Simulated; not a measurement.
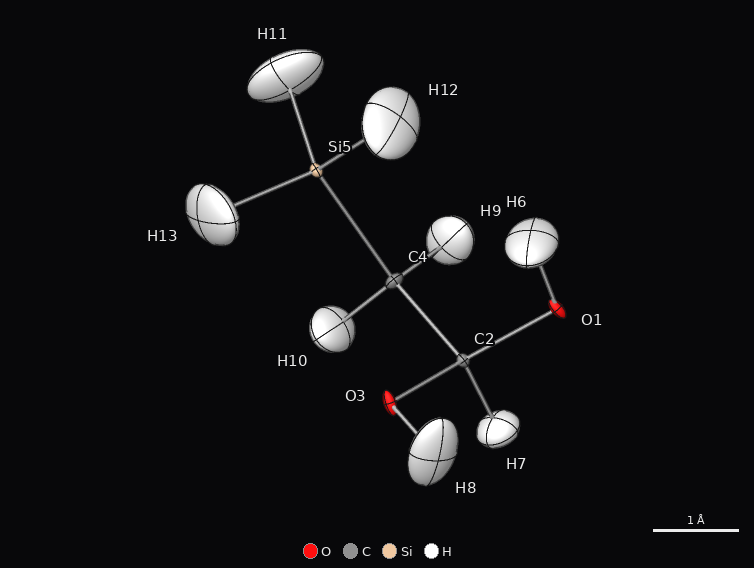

Displacement ellipsoids at the 50 % level, enlarged 1.5 times, from the internal vibrations of the free molecule (harmonic, no overall translation or rotation; no half-axis is drawn under 0.075 Å). Vibrations computed with RKS PBE0-D4/def2-TZVP. Temperature: 0 K (zero-point motion alone).

List U_eq and the three principal root-mean-square amplitudes for each kind of atom.

```json
{"atom": "O1", "U_eq (Å²)": "0.0019", "rms amplitudes (Å)": "0.030, 0.033, 0.061"}
{"atom": "C2", "U_eq (Å²)": "0.0012", "rms amplitudes (Å)": "0.033, 0.034, 0.037"}
{"atom": "O3", "U_eq (Å²)": "0.0023", "rms amplitudes (Å)": "0.031, 0.035, 0.068"}
{"atom": "C4", "U_eq (Å²)": "0.0020", "rms amplitudes (Å)": "0.036, 0.046, 0.051"}
{"atom": "Si5", "U_eq (Å²)": "0.00093", "rms amplitudes (Å)": "0.016, 0.030, 0.040"}
{"atom": "H6", "U_eq (Å²)": "0.0219", "rms amplitudes (Å)": "0.079, 0.138, 0.201"}
{"atom": "H7", "U_eq (Å²)": "0.0114", "rms amplitudes (Å)": "0.080, 0.117, 0.119"}
{"atom": "H8", "U_eq (Å²)": "0.0226", "rms amplitudes (Å)": "0.079, 0.132, 0.210"}
{"atom": "H9", "U_eq (Å²)": "0.0161", "rms amplitudes (Å)": "0.084, 0.126, 0.159"}
{"atom": "H10", "U_eq (Å²)": "0.0163", "rms amplitudes (Å)": "0.084, 0.126, 0.161"}
{"atom": "H11", "U_eq (Å²)": "0.0263", "rms amplitudes (Å)": "0.093, 0.154, 0.216"}
{"atom": "H12", "U_eq (Å²)": "0.0284", "rms amplitudes (Å)": "0.089, 0.164, 0.224"}
{"atom": "H13", "U_eq (Å²)": "0.0274", "rms amplitudes (Å)": "0.089, 0.166, 0.216"}
```

Timing: the PBE0-D4/def2-TZVP vibrational analysis behind this (13 atoms in its input) took 3.5 min of wall time on 4 threads (processor not recorded). The program was a development build.
